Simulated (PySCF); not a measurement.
# CH10Ge2NP (SMILES [PH2][GeH2][CH2][NH][GeH3]): what the fields show

```xyz
15

P    -2.2089   -0.7920    1.0869
Ge   -1.3565    0.8117   -0.3302
C     0.1072   -0.0176   -1.4274
N     1.0526   -0.8134   -0.6775
Ge    2.4253   -0.0451    0.2154
H    -3.3709   -0.0783    1.3400
H    -2.7981   -1.4946    0.0426
H    -0.8098    1.9482    0.5126
H    -2.3757    1.4886   -1.2349
H     0.6602    0.7704   -1.9422
H    -0.3590   -0.6422   -2.2002
H     0.5813   -1.5607   -0.1817
H     3.2532   -1.1869    0.7014
H     3.1434    0.7752   -0.8068
H     2.0512    0.8447    1.3745
```

Geometry: GFN2-xTB.

Theory: wB97X-D/def2-SVPD, SCF density, gas phase in PySCF 2.14.0.

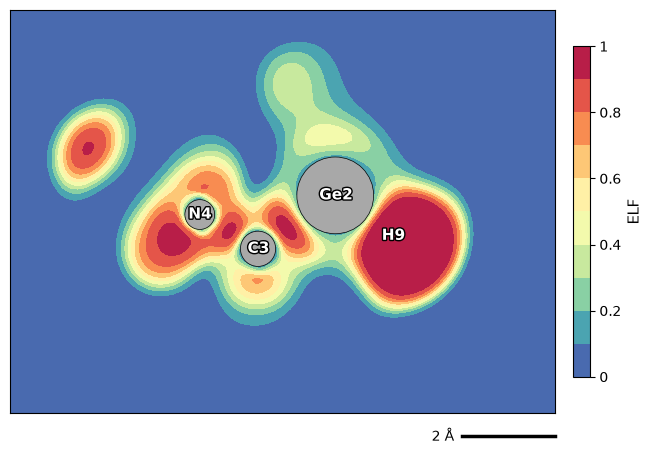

Figure 1. Electron localisation function on the plane of atoms Ge2, C3 and N4. Grey discs cover the atomic cores.

Q: Interpret the plot.

A: The plane passes through Ge, C, N and H nuclei. C–N (1.45 Å): the ELF peaks at about 0.95 between the atoms; localised, covalent bonding. C–Ge (2.01 Å): the ELF peaks at about 0.95 in the valence shell of C, 0.8 Å from its nucleus, and is about 0.75 at the midpoint. The ELF also peaks beside N4, away from the bonds: lone-pair regions.

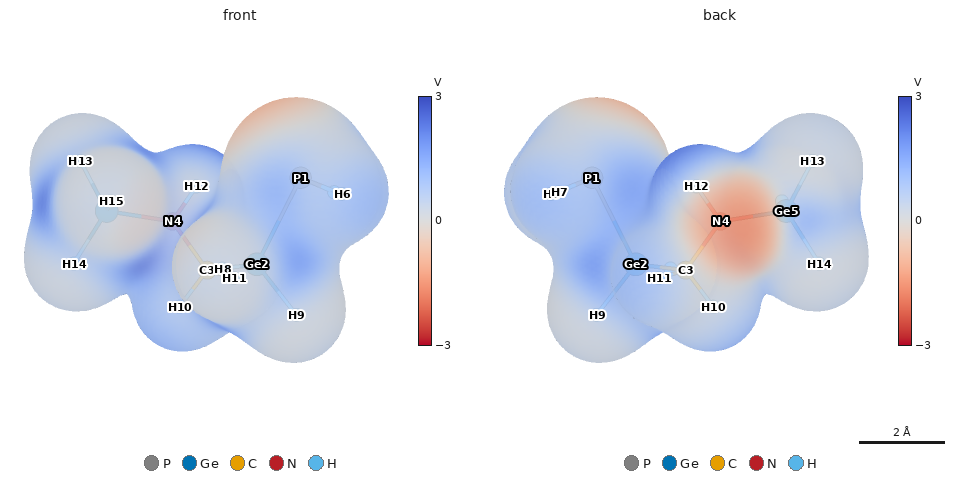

Figure 2. The electrostatic potential painted on the density surface at 0.004 e/bohr³, seen from the front and from behind; the colour scale runs from red (negative) to blue (positive).

Q: Where is the surface potential most negative and most positive?

A: The most negative region (about −1.5 V) lies over N4, the most positive (about +2.0 V) over Ge5 and H12. N4 is a likely acceptor of a hydrogen bond.

Q: What dipole moment does the calculation give?

A: Its dipole moment is 0.73 D.

Run time: the TDDFT wB97X-D/def2-SVPD run behind this (15 atoms in its input) took 1.9 min on one thread of Arm Neoverse N1, with a peak memory of 0.97 GiB. The host was shared with other jobs, which can slow a run.
